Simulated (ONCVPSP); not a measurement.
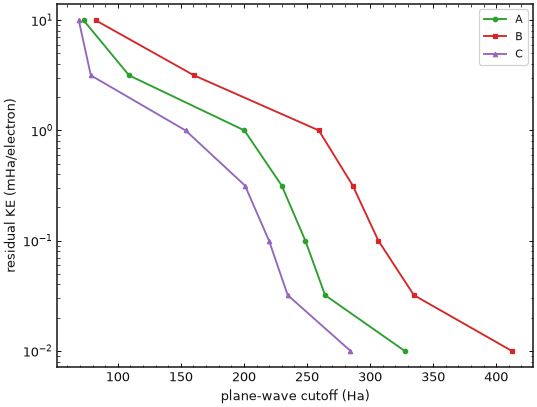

The residual kinetic energy of the 5f wave for 3 variants of one potential.

Base settings:

```
Element                 : fermium
Generator               : ONCVPSP 4.0.1
Type                    : optimised norm-conserving Vanderbilt (ONCV)
Functional              : PBE
Relativity              : scalar-relativistic
Frozen core             : [Xe] 4f14 5d10
Valence charge          : 22
Reference configuration : 5f12 6s2 6p6 (charge +2)
Partial waves           : 6s: rc 2.15 bohr, ncon 4, nbas 7, qcut 5.6 1/bohr, 2 projectors, debl 2.3 Ha; 6p: rc 2.45 bohr, ncon 4, nbas 7, qcut 5.2 1/bohr, 2 projectors, debl 2.6 Ha; d scattering state at 0.32 Ha: rc 2.55 bohr, ncon 3, nbas 7, qcut 3.1 1/bohr, 3 projectors, debl 1.6 Ha; 5f: rc 0.95 bohr, ncon 4, nbas 7, qcut 12.2 1/bohr, local
Local potential         : the f channel
Core correction         : none
```

In the s channel the program set the typed energies aside and used -2.752, 0.050 Ha. In the d channel the program set the typed energies aside and used 0.050, 1.650, 3.250 Ha.

**Match the curves to these variants:**
1. base
2. f: rc 0.9
3. all radii scaled by 0.86 (s 1.84, p 2.10, d 2.18, f 0.82 bohr)

A = 2, B = 3, C = 1.

**What did the other tests of these runs give?**

A: loose cutoff 200 Ha; bound ghosts flagged s, p; 1 of 4 tests not solved. B: loose cutoff 259 Ha; bound ghosts flagged s, p; 1 of 4 tests not solved. C: loose cutoff 154 Ha; bound ghosts flagged s, p; 1 of 4 tests not solved. The loose cutoff is the first of the cutoffs at which the residual kinetic energy of the hardest occupied pseudo-wave falls to 1 and 0.1 mHa per electron.

Cost: 3 timed runs behind this needed 6.7 to 6.8 s of wall time each, on one thread (processor not recorded).
